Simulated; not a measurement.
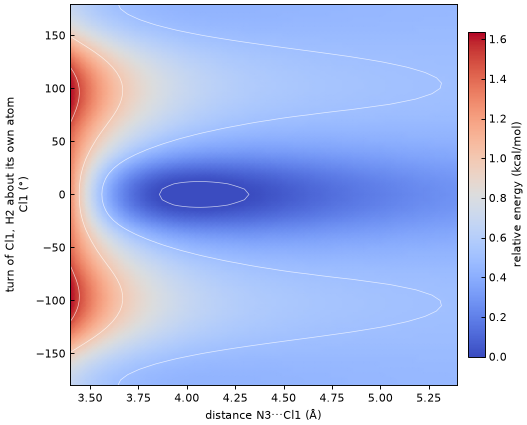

The pair ClH···N₂. The turn is about an axis along (−0.68, −0.73, −0.04) in the frame of the relaxed pair, normal to the line between the partners. The first coordinate is: distance N3···Cl1; the second: turn of Cl1, H2 about its own atom Cl1. Grid: 15 × 15 points; 167 points were computed and 58 follow by symmetry. Points are written as (first, second). Energies: kcal/mol, counted from the lowest grid point. The calculation used RHF/def2-TZVPD.

The picture shows a smooth colour map with a few white contour lines. Between grid points the surface is interpolated.

The lowest grid point is at (4.006 Å, −12°). The bottom of the well lies between grid points, at about (4.046 Å, 0°), about 0.05 kcal/mol lower on the interpolated surface. There is a further well near (4.153 Å, −180°) (0.43 kcal/mol above the lowest at that grid point). The highest grid point, (3.395 Å, −84°), lies 1.64 kcal/mol above the lowest. Round the minimum the two coordinates are nearly uncoupled.

The system is changed to the pair BrH···N₂; the new grid has 15 × 15 points.

Question: How does the landscape change?

Answer: The minimum (interpolated where it lies between grid points) moves from about (4.046 Å, 0°) to about (4.339 Å, 0°). The curvature at the minimum changes from about 0.087 to 0.066 eV/Å² along distance N3···Cl1 and from about 0.094 to 0.075 eV/rad² along the second coordinate.

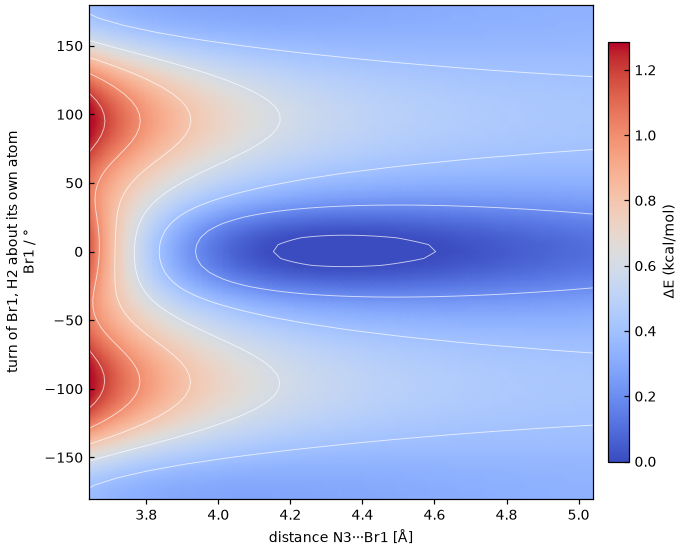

The map after the change, on a colour scale of its own. Drawn: a smooth colour map with a few white contour lines. Between grid points the surface is interpolated.

Of two timed runs behind this (inputs of 4 atoms), the shorter took 4.8 min of wall time and the longer 9.1 min, on one thread of Arm Neoverse V1 or Arm Neoverse V2. Launch command: `dft run input.yaml --threads 1 --pin off --max-ram 2560MiB --backend cpu --events-out ev --progress --plain --runs-dir out`. The hosts were shared, so the times are rough. The program was a development build.
